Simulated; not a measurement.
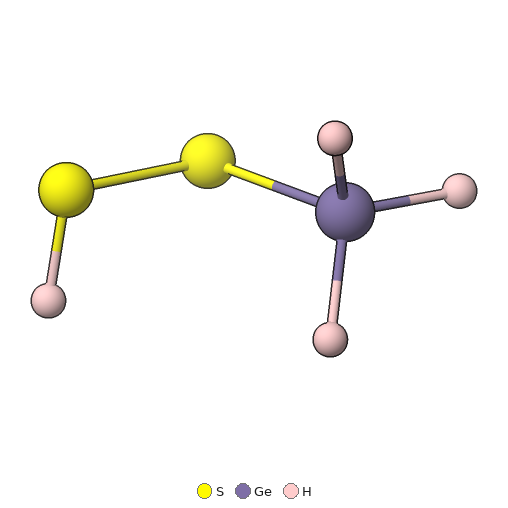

The structure as it stands in the input.

Input file:

```yaml
crystal:
  periodic: [false, false, false]
  atoms:
    - {symbol: S, position_ang: [-1.085225, -1.965066, 0.002530]}
    - {symbol: S, position_ang: [-1.418340, -0.000600, 0.518770]}
    - {symbol: Ge, position_ang: [0.646691, 0.803268, 0.233174]}
    - {symbol: H, position_ang: [-1.318008, -1.861572, -1.319993]}
    - {symbol: H, position_ang: [1.035965, 0.649871, -1.244506]}
    - {symbol: H, position_ang: [0.585733, 2.285835, 0.635240]}
    - {symbol: H, position_ang: [1.614585, 0.020363, 1.129084]}
basis:
  gaussian: {orbitals: "6-31G*"}
hamiltonian: {xc: {name: BLYP}, dispersion: d3bjatm}
md: {timestep: 1 fs, n_steps: 50, ensemble: nvt_langevin, temperature: 700, initial_velocities: maxwell_boltzmann, friction: 0.01, seed: 353}
```

Command:

```sh
dft run in.yaml --threads 2 --pin off --events-out ev --progress --plain --max-ram 4352MiB
```

Result (its end):

```
mean field -78246.31107329 eV, -2875.4988946887 hartree, gradient 2.0e-5 eV, S^2 0.000000; 1 other end points of the search recorded, 0 dependent functions left out
the calculation of the forces begins
reference -78246.31141883 eV, -2875.4989073871 hartree; 34, 34 occupied and 47, 47 virtual orbitals, 967 factors
md step    50: t =    50.00 fs  T =   330.1 K  F+E_penalty+E_count = -78246.70506509 eV  E_kin = 0.298701 eV  (26 SCF iters, 3 dispersion substeps)
Total energy: -78246.70541063 eV, -2875.5133863188 hartree
Atom 0 at    -1.047630    -2.143365     0.064421 Å, force    -0.431070     1.432350     0.492839 eV/Å
Atom 1 at    -1.598388     0.132357     0.533628 Å, force     1.215012    -1.687071    -0.260118 eV/Å
Atom 2 at     0.601368     0.870239     0.193436 Å, force    -0.898909     0.855861     0.047156 eV/Å
Atom 3 at    -0.705351    -1.944247    -1.237722 Å, force    -0.071841     0.066005    -0.156602 eV/Å
Atom 4 at     0.677808     0.764659    -1.382300 Å, force     0.448288    -0.170205     0.452090 eV/Å
Atom 5 at     0.334907     2.409015     0.529164 Å, force     0.279799    -0.423406    -0.097000 eV/Å
Atom 6 at     1.784677     0.338536     1.118708 Å, force    -0.541279    -0.073534    -0.478366 eV/Å
Dipole moment:     0.416748     0.133345    -0.214759 e Å
```

The run converged.

Cost: the run behind this (7 atoms in its input) took 2.2 min of wall time on 2 threads of Intel Xeon at 2.5 GHz. The host was shared, and the program was a development build.
